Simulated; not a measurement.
## C₂H₇AlClN: one change and its effect

System: C₂H₇AlClN, SMILES C[NH][Al]([CH3])[Cl].
Method of run 1: RKS PBE0-D4/def2-TZVPP.

The geometry comes from this level: PBE0-D4/def2-TZVP. Text and figures count atoms from 1; the logs count them from 0 in places.

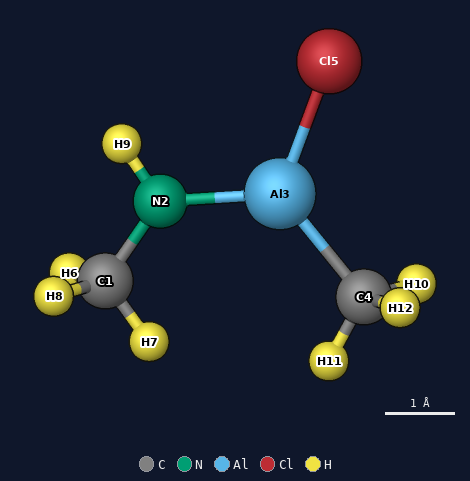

Fig. 1: The structure as given in the input (ball-and-stick view, seen at a tilt; atoms are numbered from 1 in the order of the input). Sticks mark near contacts. Bond lengths as drawn: Al–C 1.94 Å, Al–Cl 2.11 Å, Al–N 1.76 Å, C–H 1.09 to 1.10 Å, C–N 1.45 Å and H–N 1.01 Å.

### Input file, run 1
```yaml
crystal:
  periodic: [false, false, false]
  atoms:
    - {symbol: C, position_ang: [-1.496809, 0.749895, 0.896260]}
    - {symbol: N, position_ang: [-0.182444, 1.176994, 0.468142]}
    - {symbol: Al, position_ang: [1.062592, 0.253305, -0.369084]}
    - {symbol: C, position_ang: [0.878936, -1.602885, -0.893025]}
    - {symbol: Cl, position_ang: [2.834519, 1.316362, -0.787220]}
    - {symbol: H, position_ang: [-2.298113, 1.331044, 0.424786]}
    - {symbol: H, position_ang: [-1.658448, -0.296389, 0.625565]}
    - {symbol: H, position_ang: [-1.626057, 0.824184, 1.982481]}
    - {symbol: H, position_ang: [0.000341, 2.141362, 0.702950]}
    - {symbol: H, position_ang: [1.000436, -1.712890, -1.974500]}
    - {symbol: H, position_ang: [-0.092421, -2.020923, -0.618563]}
    - {symbol: H, position_ang: [1.654467, -2.215257, -0.423892]}
basis:
  gaussian: {orbitals: def2-TZVPP}
hamiltonian: {xc: pbe0, dispersion: d4}
output: {orbitals: {seedname: orbitals}}
```

Hardware: 4 CPU threads, shared host.

### Output (run 1)
```
Functional definition: PBE0
  parameter a = 0.25
  parameter kappa = 0.804
  parameter beta = 0.06672455060314922
  exchange = (1 - a)*pbe_x(kappa = kappa, mu = beta*pi^2/3) + a*exact_x
  correlation = pbe_c(beta = beta)
1553 factors; their error is unknown
mean field evaluation 1: about -22778.1622 eV, gradient 7.9e1 eV
mean field evaluation 2: about -22761.7873 eV, gradient 1.1e2 eV
mean field evaluation 4: about -22791.2557 eV, gradient 6.4e0 eV
mean field evaluation 8: about -22791.3864 eV, gradient 4.2e-1 eV
mean field evaluation 16: about -22791.3866 eV, gradient 5.1e-5 eV
mean field -22791.38661708 eV, -837.5680096209 hartree, gradient 5.1e-5 eV, S^2 0.000000; 0 other end points of the search recorded, 0 dependent functions left out
reference -22791.38665358 eV, -837.5680109624 hartree; 28, 28 occupied and 247, 247 virtual orbitals, 1553 factors
Total energy: -22791.59095220 eV, -837.5755187983 hartree
```

For run 2 the input was changed thus:
```diff
-  gaussian: {orbitals: def2-TZVPP}
+  gaussian: {orbitals: def2-SVP}
```

Predict how the results change.

The total energy of run 2 is 249.4 kcal/mol higher, which measures the change of settings and not a stability. The HOMO goes from −6.92 to −6.79 eV. The LUMO goes from 0.04 to 0.27 eV. The basis functions go from 275 to 113.

### Output (run 2)
```
Functional definition: PBE0
  parameter a = 0.25
  parameter kappa = 0.804
  parameter beta = 0.06672455060314922
  exchange = (1 - a)*pbe_x(kappa = kappa, mu = beta*pi^2/3) + a*exact_x
  correlation = pbe_c(beta = beta)
1116 factors; integrals over basis functions are off by at most 1.4e-3 eV
mean field evaluation 1: about -22770.1653 eV, gradient 6.6e1 eV
mean field evaluation 2: about -22758.5523 eV, gradient 9.3e1 eV
mean field evaluation 4: about -22780.2993 eV, gradient 4.3e0 eV
mean field evaluation 8: about -22780.5697 eV, gradient 3.7e-1 eV
mean field evaluation 16: about -22780.5701 eV, gradient 5.9e-5 eV
mean field -22780.57005730 eV, -837.1705083810 hartree, gradient 5.9e-5 eV, S^2 0.000000; 0 other end points of the search recorded, 0 dependent functions left out
reference -22780.57008751 eV, -837.1705094910 hartree; 28, 28 occupied and 85, 85 virtual orbitals, 1116 factors
Total energy: -22780.77438613 eV, -837.1780173268 hartree
```

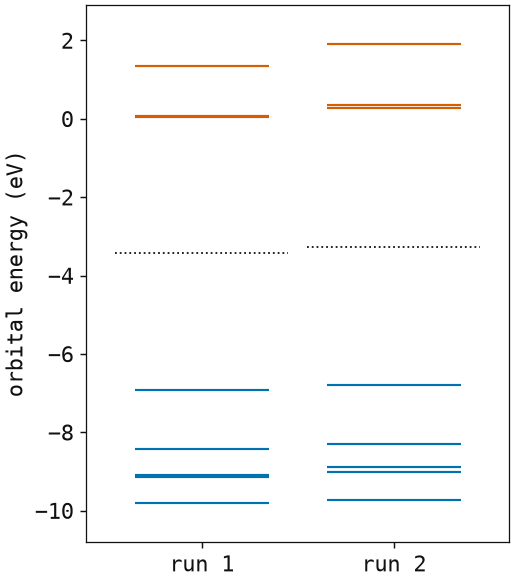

Fig. 2: The five highest filled and three lowest empty orbital energies of the two runs; the dotted lines part filled from empty levels. The HOMO–LUMO gap is 6.96 eV in run 1 and 7.06 eV in run 2.

### The two runs side by side

| quantity | run 1 | run 2 |
| --- | --- | --- |
| outcome | converged | converged |
| total energy (hartree) | −837.575519 | −837.178017 |
| HOMO (eV) | −6.92 | −6.79 |
| LUMO (eV) | 0.04 | 0.27 |
| basis functions | 275 | 113 |
| wall time (shared host) | 4.8 s | 2 s |
